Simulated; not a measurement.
# TaTe5Pd: from the listed structure to its properties

The task, for TaTe5Pd: relax cell and atoms.

Program: an electronic-structure code. Level of theory: DFT PBE+D3(BJ), scalar-relativistic, plane waves, PAW. These are calculated values, not measurements.

### Step 1. Starting point

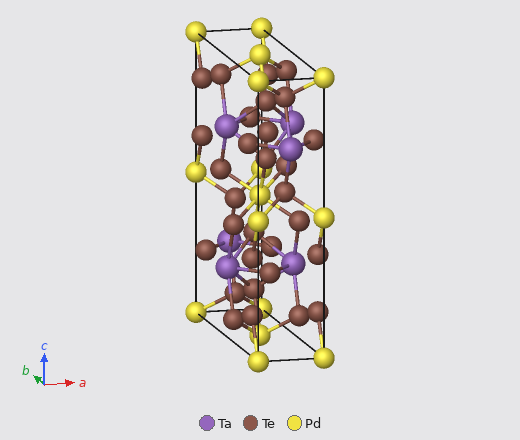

The starting structure, seen slightly off an axis (tantalum purple, tellurium brown, palladium yellow). Atoms on the faces are drawn again on the opposite ones. The cell drawn here is the conventional one.

Coordinates:

```cif
data_structure
_symmetry_space_group_name_H-M 'P 1'
_symmetry_Int_Tables_number 1
_cell_length_a 6.8891
_cell_length_b 6.8891
_cell_length_c 15.6020
_cell_angle_alpha 90.000
_cell_angle_beta 90.000
_cell_angle_gamma 148.902
_cell_volume 382.45
loop_
_atom_site_label
_atom_site_type_symbol
_atom_site_fract_x
_atom_site_fract_y
_atom_site_fract_z
_atom_site_occupancy
Ta1 Ta 0.50758 0.49242 0.25000 1
Ta2 Ta 0.49242 0.50758 0.75000 1
Te1 Te 0.15931 0.84069 0.25000 1
Te2 Te 0.84069 0.15931 0.75000 1
Te3 Te 0.39682 0.60318 0.58100 1
Te4 Te 0.60318 0.39682 0.41900 1
Te5 Te 0.90180 0.09820 0.35244 1
Te6 Te 0.09820 0.90180 0.64756 1
Te7 Te 0.09820 0.90180 0.85244 1
Te8 Te 0.90180 0.09820 0.14756 1
Te9 Te 0.39682 0.60318 0.91900 1
Te10 Te 0.60318 0.39682 0.08100 1
Pd1 Pd 0.00000 0.00000 0.50000 1
Pd2 Pd 0.00000 0.00000 0.00000 1
```

### Step 2. Quick check of gap, pressure and forces

Input file input.yaml:

```yaml
crystal:
  lattice:
    - [1.8467, -6.637, 0.0]
    - [1.8467, 6.637, 0.0]
    - [0.0, 0.0, 15.602]
  atoms:
    - { symbol: Ta, position: [0.50757721, 0.49242279, 0.25] }
    - { symbol: Ta, position: [0.49242279, 0.50757721, 0.75] }
    - { symbol: Te, position: [0.15931461, 0.8406854, 0.25] }
    - { symbol: Te, position: [0.8406854, 0.15931461, 0.75] }
    - { symbol: Te, position: [0.39681811, 0.60318189, 0.58100439] }
    - { symbol: Te, position: [0.60318189, 0.39681811, 0.41899561] }
    - { symbol: Te, position: [0.9018014, 0.0981986, 0.35244416] }
    - { symbol: Te, position: [0.0981986, 0.9018014, 0.64755584] }
    - { symbol: Te, position: [0.0981986, 0.9018014, 0.85244416] }
    - { symbol: Te, position: [0.9018014, 0.0981986, 0.14755584] }
    - { symbol: Te, position: [0.39681811, 0.60318189, 0.91899561] }
    - { symbol: Te, position: [0.60318189, 0.39681811, 0.08100439] }
    - { symbol: Pd, position: [0.0, 0.0, 0.5] }
    - { symbol: Pd, position: [0.0, 0.0, 0.0] }
basis:
  ecutwfc: 420
kpoints:
  mp_grid: { grid: [6, 6, 2] }
hamiltonian:
  xc: pbe
  dispersion: d3bj
scf:
  occupations: { method: gaussian, width: 0.1 }
output:
  forces: true
  stress: true
  eigenvalues: true
```

On the command line:

```
dft run input.yaml --threads 8 --pin off --max-ram 22528MiB --backend cpu --events-out ev --progress --plain --runs-dir out
```

What it wrote, shortened:

```text
[...]
SCF converged after 7 iterations
Free energy (F): -103620.516119 eV
[...]
E sigma→0 (E₀):  -103620.503392 eV
Entropy (-TS):   -0.025455 eV (-1.818 meV/atom)
Fermi energy:    11.307128 eV
[...]
--- Forces (eV/Å), atoms counted from 1 ---
  atom   1  Ta     0.00000000     0.41969777     0.00000000
  atom   2  Ta    -0.00000000    -0.41969777     0.00000000
  atom   3  Te    -0.00000000    -1.54920893     0.00000000
  atom   4  Te     0.00000000     1.54920893     0.00000000
  atom   5  Te    -0.00000000     0.91100407     0.49306473
  atom   6  Te     0.00000000    -0.91100407    -0.49306473
  atom   7  Te    -0.00000000     0.98387206    -0.09051794
  atom   8  Te     0.00000000    -0.98387206     0.09051794
[...]
--- Stress (GPa, compression-positive) ---
        3.816117      -0.000000       0.000000
       -0.000000       4.745899       0.000000
        0.000000       0.000000       2.767843
  P = ⅓ Tr σ = 3.7766 GPa (37.766 kbar)
--- Band table (eV; the first three rows and the last of 26) ---
[...]
```

Run time: 9.8 s. Hardware: 8 threads of Arm Neoverse V2, shared host; peak memory 2.7 GiB.

Read-out: pressure 3.8 GPa, largest force 1.55 eV/Å, gap on this mesh none (metal). Stress or forces are large, so a loose relaxation on a coarse mesh comes first.

### Step 3. A loose first relaxation

Edit input.yaml of step 2 so:

```diff
@@ -33 +33,6 @@
   eigenvalues: true
+relax:
+  adjacent_minimum: "off"
+  f_tol: 0.05
+  max_steps: 80
+  cell: { stress_tol: 0.5 }
```

On the command line:

```
dft run input.yaml --threads 8 --pin off --max-ram 22528MiB --backend cpu --events-out ev --progress --plain --runs-dir out
```

What it wrote:

```text
Warning: RAYON_NUM_THREADS=8 ignored (pool sized by the plan → 8); use --threads N
Engine: dft, aarch64-unknown-linux-gnu
Pseudopotentials: kind: paw
Pseudopotential: Ta, paw, valence charge 13, recommended cutoff 420 eV (normal), Ta.paw
Pseudopotential: Te, paw, valence charge 16, recommended cutoff 420 eV (normal), Te.paw
Pseudopotential: Pd, paw, valence charge 18, recommended cutoff 420 eV (normal), Pd.paw
Functional definition: PBE
  parameter kappa = 0.804
  parameter beta = 0.06672455060314922
  exchange = pbe_x(kappa = kappa, mu = beta*pi^2/3)
  correlation = pbe_c(beta = beta)
Crystal: 14 atoms, lattice volume = 382.453 Å³
Basis set: ecut = 420 eV, 7493 PW (Γ), exchange–correlation on 96×96×216 points (8 copies of the dense FFT grid, shifted against one another)
Bands: 134, of which v1, the nominal top of the filled ones, is band 111 counted from 1 (110 counted from 0)
Symmetry: 8 space group operations
Space group: Cmcm (ITA 63), of the structure as read, at distance tolerance 7.3e-5 Å
k-points: 26 of 72
Non-local potential: Ta, projectors of the file, l = 0: 3, l = 1: 2, l = 2: 2, l = 3: 1
Non-local potential: Te, projectors of the file, l = 0: 2, l = 1: 2, l = 2: 2, l = 3: 2
Non-local potential: Pd, projectors of the file, l = 0: 2, l = 1: 2, l = 2: 2, l = 3: 1
PAW form: soft (Blöchl's): semilocal exchange-correlation on the pseudo side does not see the compensation charge
PAW one-centre angular grid: Ta, 590 points (default); XC on 64 Gauss nodes
PAW one-centre angular grid: Te, 590 points (default); XC on 64 Gauss nodes
PAW one-centre angular grid: Pd, 590 points (default); XC on 64 Gauss nodes
Initial density: superposition of atomic densities (neutral atoms: chi_scale 0, normalization atom), corrected by the library's trained network
Initial wavefunctions: pseudopotential atomic-orbital guess
Functional: x = pbe(κ = 0.804, μ = 0.2195149727645171), c = pbe(β = 0.06672455060314922)
SCF iter   1: F=—  HF=-103620.513246 eV  |F-HF|=—  |Δ(HF+E_count)|=         —  Δρ=3.73e-3  dr2=1.15e-1  ethr=1.77e-3  ⟨swp⟩=6.2  Hψ=13277  notcnv=0  defer=95
preconditioner: auto → LDOS  [metal: Δε(μ)=0.085 eV  Ē_g=8.360 eV  σ=0.100 eV  W_gap=0.44  n_scr=108 (ndim 8)  ℏωp=18.0 eV  f_vac=0.082  D(μ)=4.80/eV (n_scr^D=16)  β→1.0]
SCF iter   2: F=—  HF=-103620.550719 eV  |F-HF|=—  |Δ(HF+E_count)|=   3.75e-2  Δρ=3.81e-3  dr2=2.48e-1  ethr=5.19e-5  ⟨swp⟩=2.3  Hψ=6189  notcnv=0  defer=407
SCF iter   3: F=—  HF=-103620.517005 eV  |F-HF|=—  |Δ(HF+E_count)|=   3.37e-2  Δρ=7.99e-4  dr2=7.77e-3  ethr=5.19e-5  ⟨swp⟩=2.0  Hψ=4748  notcnv=0  defer=407
SCF iter   4: F=—  HF=-103620.516125 eV  |F-HF|=—  |Δ(HF+E_count)|=   8.80e-4  Δρ=2.95e-4  dr2=4.00e-4  ethr=3.50e-6  ⟨swp⟩=2.0  Hψ=3978  notcnv=0  defer=407
SCF iter   5: F=—  HF=-103620.516031 eV  |F-HF|=—  |Δ(HF+E_count)|=   9.36e-5  Δρ=4.56e-5  dr2=1.01e-5  ethr=1.80e-7  ⟨swp⟩=2.0  Hψ=5851  notcnv=0  defer=407
SCF iter   6: F=—  HF=-103620.516119 eV  |F-HF|=—  |Δ(HF+E_count)|=   8.80e-5  Δρ=1.38e-5  dr2=8.82e-7  ethr=4.53e-9  ⟨swp⟩=2.0  Hψ=6108  notcnv=0  defer=155
SCF iter   7: F=-103620.516119 eV  HF=-103620.516119 eV  |F-HF|=3.21e-8  |Δ(HF+E_count)|=   2.56e-7  Δρ=4.28e-6  dr2=5.75e-8  ethr=4.50e-11  ⟨swp⟩=12.4  Hψ=17586  notcnv=0
SCF 1 converged in 7 iterations: F = -103620.516119 eV  dr2 = 5.75e-8
relax step   1: F+E_penalty+E_count = -103620.51611913 eV  Δ(F+E_penalty+E_count) = +0.000e0 eV  max|allowed force component| = 1.549e0 eV/Å  Δτ_max = 0.0000 Å  P = +3.777 GPa  Ω = 382.453 Å³  (7 SCF iters, dr2 threshold 1.00e-7 eV, accepted)
[... from here on, the SCF cycles and remarks between the steps are left out ...]
relax step   2: F+E_penalty+E_count = -103620.73479860 eV  Δ(F+E_penalty+E_count) = -2.187e-1 eV  max|allowed force component| = 8.236e-1 eV/Å  Δτ_max = 0.1958 Å  P = -3.955 GPa  Ω = 392.614 Å³  energy of the carried Pulay correction = -2.188e-3 eV  (8 SCF iters, dr2 threshold 1.40e-6 eV, accepted)
relax step   3: F+E_penalty+E_count = -103621.08625664 eV  Δ(F+E_penalty+E_count) = -3.515e-1 eV  max|allowed force component| = 2.477e-1 eV/Å  Δτ_max = 0.0608 Å  P = +0.527 GPa  Ω = 366.147 Å³  energy of the carried Pulay correction = +3.636e-3 eV  (7 SCF iters, dr2 threshold 1.40e-6 eV, accepted)
relax step   4: F+E_penalty+E_count = -103621.11334165 eV  Δ(F+E_penalty+E_count) = -2.709e-2 eV  max|allowed force component| = 1.594e-1 eV/Å  Δτ_max = 0.0897 Å  P = +0.096 GPa  Ω = 378.940 Å³  energy of the carried Pulay correction = +7.704e-4 eV  (6 SCF iters, dr2 threshold 1.40e-6 eV, accepted)
relax step   5: F+E_penalty+E_count = -103621.13244565 eV  Δ(F+E_penalty+E_count) = -1.910e-2 eV  max|allowed force component| = 5.218e-2 eV/Å  Δτ_max = 0.0270 Å  P = -0.029 GPa  Ω = 375.111 Å³  energy of the carried Pulay correction = +1.618e-3 eV  (6 SCF iters, dr2 threshold 1.40e-6 eV, accepted)
relax step   6: F+E_penalty+E_count = -103621.13467444 eV  Δ(F+E_penalty+E_count) = -2.229e-3 eV  max|allowed force component| = 4.422e-2 eV/Å  Δτ_max = 0.0144 Å  P = -0.045 GPa  Ω = 374.677 Å³  energy of the carried Pulay correction = +1.714e-3 eV  (6 SCF iters, dr2 threshold 1.70e-7 eV, accepted)
relax step   7: F+E_penalty+E_count = -103621.13312213 eV  Δ(F+E_penalty+E_count) = +1.552e-3 eV  max|allowed force component| = 4.422e-2 eV/Å  Δτ_max = 0.0000 Å  P = -0.045 GPa  Ω = 374.677 Å³  stress off target by 1.62e-1 GPa  SCF on the basis re-selected at this cell (its energy is not comparable with the rows above)  (4 SCF iters)
basis re-selected at this cell: Δ(F+E_penalty+E_count) = +1.552e-3 eV, ΔP = -0.001 GPa vs the last step (what re-selecting the basis moved, of the pressure what is left beyond the Pulay correction that the steps carried, after the strain that the cell walked since its last selection, with what the two solves' SCF thresholds leave and, on support functions, any second-order correction that the steps lacked; it is no measure of the basis error at this ecutwfc). This SCF's stress stands 1.62e-1 GPa from its target on what of the cell is left free (relax.cell.stress_tol is 5.00e-1 GPa) and its largest allowed force component is 4.42e-2 eV/Å (relax.f_tol is 5.00e-2 eV/Å): within both
SCF converged after 4 iterations
Free energy (F): -103621.133122 eV
Harris-Foulkes:  -103621.133122 eV  (|F-HF|=2.75e-9)
Internal energy: -103621.101373 eV  (E = F + TS)
E sigma→0 (E₀):  -103621.117248 eV
Entropy (-TS):   -0.031749 eV (-2.268 meV/atom)
Fermi energy:    11.597729 eV
--- Per-component energies (eV) ---
  E_band       = -3195.918130
  E_kinetic    = 3574.053409
  E_local      = -20477.043279  (includes V_loc(G=0)·N_el)
  E_nonlocal   = -2640.128366
  E_hartree    = 11457.143161
  E_xc         = -2022.275324
  E_vxc        = -1879.891670  (∫ρ·V_xc dr)
  E_paw        = -70918.780492  (= ΣΔE_a)
  E_vpaw       = -4687.191674  (= ΣTr[D̂ρ^β])
  E_aug_tail   = -0.001077  (compensation charges beyond the density's cutoff)
  E_ewald      = -22587.047805
  E_disp       = -7.021599  (pairwise vdW)
  E_smearing   = -0.031749  (= −TS)
  E_closure    = 0.000000  (closes the sum)
  Σ components = -103621.133122   (vs F -103621.133122, Δ=0.00e0)
--- Forces (eV/Å), atoms counted from 1 ---
  atom   1  Ta     0.00000000    -0.02438445     0.00000000
  atom   2  Ta     0.00000000     0.02438445    -0.00000000
  atom   3  Te     0.00000000     0.00572049    -0.00000000
  atom   4  Te     0.00000000    -0.00572049     0.00000000
  atom   5  Te     0.00000000     0.04422350     0.01982651
  atom   6  Te     0.00000000    -0.04422350    -0.01982651
  atom   7  Te     0.00000000    -0.00683902    -0.01496835
  atom   8  Te     0.00000000     0.00683902     0.01496835
  atom   9  Te     0.00000000     0.00683902    -0.01496835
  atom  10  Te     0.00000000    -0.00683902     0.01496835
  atom  11  Te     0.00000000     0.04422350    -0.01982651
  atom  12  Te     0.00000000    -0.04422350     0.01982651
  atom  13  Pd     0.00000000     0.00000000     0.00000000
  atom  14  Pd     0.00000000     0.00000000     0.00000000
  max |Σ_I F_I| component: 1.39e-17 eV/Å
--- Stress (GPa, compression-positive) ---
        0.110958      -0.000000       0.000000
       -0.000000      -0.084684       0.000000
        0.000000       0.000000      -0.162462
  P = ⅓ Tr σ = -0.0454 GPa (-0.454 kbar)
--- Band table (eV; the first three rows and the last of 26) ---
  k-point 0: bands = ["-73.3711", "-73.3711", "-56.6549", "-56.6549", "-39.1822", "-39.1822", "-39.0760", "-39.0760", "-39.0758", "-39.0758", "-25.4853", "-25.4852", "-25.4846", "-25.4835", "-25.4835", "-25.4833", "-25.4823", "-25.4812", "-25.4219", "-25.4213", "-25.4201", "-25.4196", "-25.4113", "-25.4113", "-25.4111", "-25.4110", "-25.3984", "-25.3977", "-25.3974", "-25.3966", "-25.3254", "-25.3233", "-25.3132", "-25.3113", "-25.2954", "-25.2953", "-25.2908", "-25.2907", "-25.2864", "-25.2864", "-25.2835", "-25.2835", "-25.2737", "-25.2736", "-25.2697", "-25.2695", "-25.2390", "-25.2389", "-25.2357", "-25.2357", "-25.2243", "-25.2243", "-25.2242", "-25.2242", "-25.2235", "-25.2234", "-25.2179", "-25.2179", "-25.2056", "-25.2056", "-23.1825", "-23.1825", "-23.1587", "-23.1587", "-23.0989", "-23.0988", "-1.7960", "-1.5467", "-0.8704", "-0.2155", "0.1588", "0.1888", "0.6225", "0.8690", "0.9207", "1.1048", "5.5919", "5.9554", "5.9641", "6.2347", "6.7474", "6.8533", "6.9508", "7.2236", "7.3688", "7.3770", "7.6923", "7.8844", "7.9539", "8.0963", "8.4277", "8.4520", "8.5853", "9.3903", "9.3914", "9.4036", "9.4884", "9.4998", "9.6992", "9.9756", "10.0517", "10.3375", "10.3963", "10.4969", "10.6235", "11.2800", "11.2833", "11.4362", "12.0285", "12.0382", "12.0654", "12.6299", "12.8082", "12.8356", "13.0066", "13.0169", "13.2393", "13.6022", "13.7422", "13.7604", "14.2775", "14.2851", "14.5804", "14.6730", "14.7321", "14.9131", "16.1120", "16.2518", "16.3644", "16.6697", "16.8367", "17.6042", "17.6339", "17.9885"]
[... 3 lines left out ...]
--- Relaxed structure (6 steps of the walk, 6 accepted, 1 SCFs on fresh bases) ---
  F+E_penalty+E_count = -103621.13312213 eV   max|allowed force component| = 4.422e-2 eV/Å   (the final SCF, on the basis selected at the relaxed cell)
  cell:  # Å, volume = 374.6772 Å³
    - [1.8357068953062463, -6.490955566843533, 4.883203175130071e-33]
    - [1.8357068953062463, 6.490955566843533, -3.2172750004323104e-33]
    - [7.037367028113516e-33, -9.521143626271228e-33, 15.722272971132233]
  atoms:
    - { symbol: Ta, position: [0.5134312402630706, 0.48656875973692937, 0.24999999999999997] }
    - { symbol: Ta, position: [0.48656875973692937, 0.5134312402630706, 0.7499999999999999] }
    - { symbol: Te, position: [0.17805211080215594, 0.821947889197844, 0.24999999999999997] }
    - { symbol: Te, position: [0.821947889197844, 0.17805211080215594, 0.7499999999999999] }
    - { symbol: Te, position: [0.3858480843579475, 0.6141519156420523, 0.5834072663923777] }
    - { symbol: Te, position: [0.6141519156420523, 0.3858480843579475, 0.41659273360762217] }
    - { symbol: Te, position: [0.8982123478005126, 0.10178765219948743, 0.3514593333246701] }
    - { symbol: Te, position: [0.10178765219948743, 0.8982123478005126, 0.6485406666753297] }
    - { symbol: Te, position: [0.10178765219948743, 0.8982123478005126, 0.8514593333246702] }
    - { symbol: Te, position: [0.8982123478005126, 0.10178765219948743, 0.1485406666753298] }
    - { symbol: Te, position: [0.3858480843579475, 0.6141519156420523, 0.9165927336076221] }
    - { symbol: Te, position: [0.6141519156420523, 0.3858480843579475, 0.08340726639237778] }
    - { symbol: Pd, position: [-1.3068581256417675e-19, 1.3068581256416568e-19, 0.49999999999999994] }
    - { symbol: Pd, position: [-1.3068581256417095e-19, 1.3068581256417162e-19, -9.927318589974767e-21] }
```

It took 86 s on 8 threads of Arm Neoverse V2, shared host; peak memory 2.7 GiB.

Relaxation path:

| step | energy from step 1 (eV/cell) | largest force component (eV/Å) | pressure (GPa) | volume (Å³) |
| --- | --- | --- | --- | --- |
| 1 | 0.0000 | 1.5492 | 3.78 | 382.45 |
| 2 | -0.2187 | 0.8236 | -3.96 | 392.61 |
| 3 | -0.5701 | 0.2477 | 0.53 | 366.15 |
| 4 | -0.5972 | 0.1594 | 0.10 | 378.94 |
| 5 | -0.6163 | 0.0522 | -0.03 | 375.11 |
| 6 | -0.6186 | 0.0442 | -0.04 | 374.68 |
| 7 | -0.6170 | 0.0442 | -0.05 | 374.68 |

Step 1 is the start. Step 7 repeats the geometry before it on a plane-wave basis chosen anew for that cell, so its energy need not be comparable with the rows above.

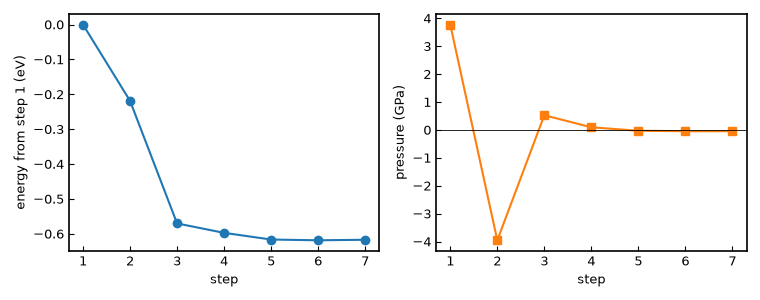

Energy and pressure along the relaxation.

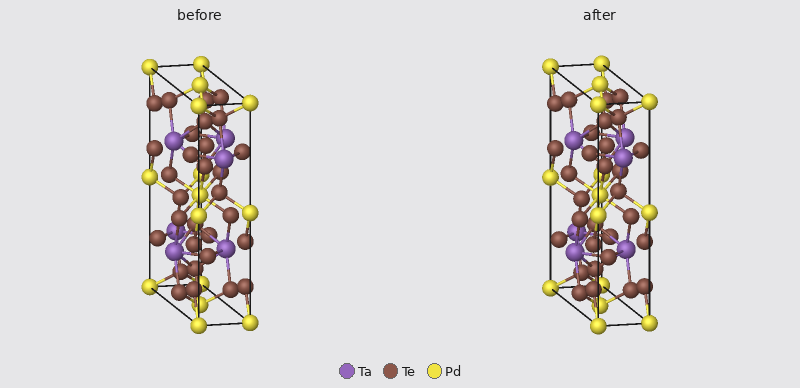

Before and after, at one scale.

Lengths and angles in the start's conventional setting:

|  | before | after | change |
| --- | --- | --- | --- |
| a (Å) | 3.693 | 3.671 | -0.6 % |
| b (Å) | 13.274 | 12.982 | -2.2 % |
| c (Å) | 15.602 | 15.722 | +0.8 % |
| volume (Å³/atom) | 27.32 | 26.76 | -2.0 % |
| shortest distance (Å) | 2.624 | 2.683 | +2.3 % |
| space group (0.01 Å) | Cmcm | Cmcm | same |

The run keeps the 8 symmetry operations of the start, so it could not have lowered the symmetry.

[end of part 1 of 2]
